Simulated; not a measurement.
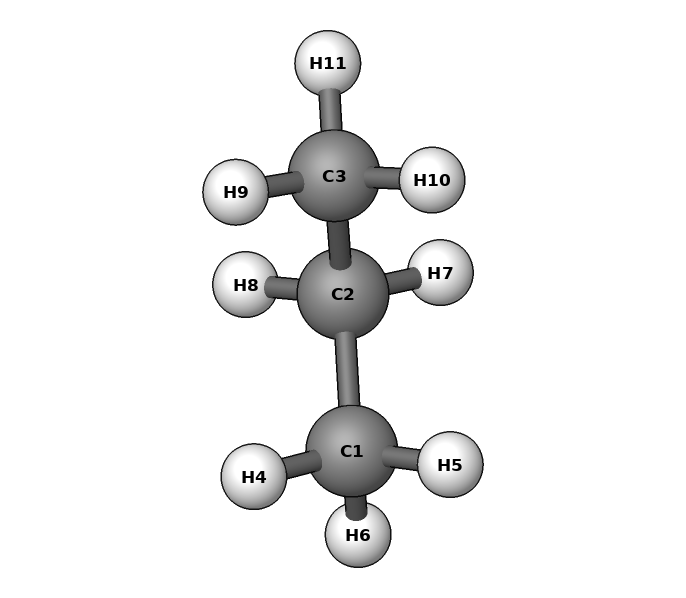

The questions are on Mulliken charges. Computed geometry: PBE0-D4/def2-TZVP optimisation. No frequency run is at hand to confirm it as a minimum. Properties computed with RKS PBE0-D4/def2-TZVP.

Which atom carries the highest charge (most positive or least negative)?

H6, H11 (0.12 e).

And the lowest?

C1, C3 (−0.36 e).

List the Mulliken charges.

| atom | value (e) |
| --- | --- |
| C1 | −0.36 |
| C2 | −0.17 |
| C3 | −0.36 |
| H4 | 0.11 |
| H5 | 0.11 |
| H6 | 0.12 |
| H7 | 0.10 |
| H8 | 0.10 |
| H9 | 0.11 |
| H10 | 0.11 |
| H11 | 0.12 |

Mulliken values depend strongly on the basis set and can even reverse the polarity of a bond.

Time and hardware: the PBE0-D4/def2-TZVP run behind this (11 atoms in its input) took 9.5 s of wall time on 2 threads of Arm Neoverse V2. The host was shared, so the time is rough. The program was a development build.
